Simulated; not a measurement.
**CH$_{2}$FNOSi (charge −1): single-point calculation**

CH$_{2}$FNOSi, charge −1, multiplicity 2, computed with HF/def2-SVP, UHF.

The geometry was optimised with PBE0/def2-SVP.

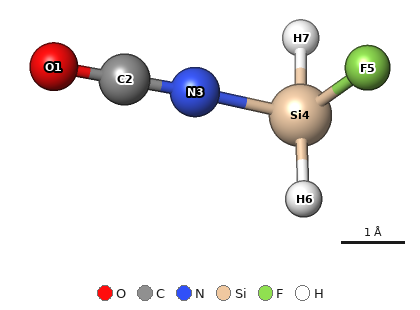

**Figure 1.** The input geometry (ball-and-stick view, seen at a tilt; atoms are numbered from 1 in the order of the input).

## The input
```yaml
crystal:
  periodic: [false, false, false]
  atoms:
    - {symbol: O, position_ang: [-0.510527, -2.948930, -0.422488]}
    - {symbol: C, position_ang: [-0.279468, -1.799053, -0.209045]}
    - {symbol: N, position_ang: [-0.051223, -0.653815, -0.000002]}
    - {symbol: Si, position_ang: [0.348941, 1.071263, 0.418216]}
    - {symbol: F, position_ang: [-0.230359, 2.052261, -0.812981]}
    - {symbol: H, position_ang: [-0.990847, 1.241928, 1.249864]}
    - {symbol: H, position_ang: [1.774682, 0.968448, -0.269165]}
basis:
  gaussian: {orbitals: def2-SVP}
total_charge: -1
magnetization: {spin_polarized: true, initial_magnetization: 1}
hamiltonian: {xc: hf}
```

Machine: 1 thread of Arm Neoverse V2, 128 GiB of memory available, shared host.

Launched with:
```bash
dft run job.yaml --threads 1 --pin off --max-ram 3480MiB --events-out events.jsonl --progress --plain --runs-dir runs
```

## Output
```
Functional definition: HF
  name "HF"
  exchange = exact_x
  correlation = 0
813 factors; integrals over basis functions are off by at most 9.2e-4 eV
mean field evaluation 1: about -15139.6962 eV, gradient 2.2e1 eV
mean field evaluation 2: about -15139.7526 eV, gradient 2.2e1 eV
mean field evaluation 4: about -15142.0717 eV, gradient 2.7e0 eV
mean field evaluation 8: about -15142.1315 eV, gradient 2.9e-1 eV
mean field evaluation 16: about -15142.1328 eV, gradient 2.6e-5 eV
mean field -15142.13284535 eV, -556.4631183604 hartree, gradient 2.6e-5 eV, S^2 0.760317; 0 other end points of the search recorded, 0 dependent functions left out
reference -15142.13284535 eV, -556.4631183604 hartree; 24, 23 occupied and 60, 61 virtual orbitals, 813 factors
Total energy: -15142.13284535 eV, -556.4631183604 hartree
```

## Summary

| quantity | value |
| --- | --- |
| outcome | converged |
| total energy | −556.463118 hartree |
| basis functions | 84 |
| ⟨S²⟩ | 0.760 |
| SCF solution under orbital rotations | stable |
| wall time | 1.3 s |
| peak memory | 0.16 GiB |
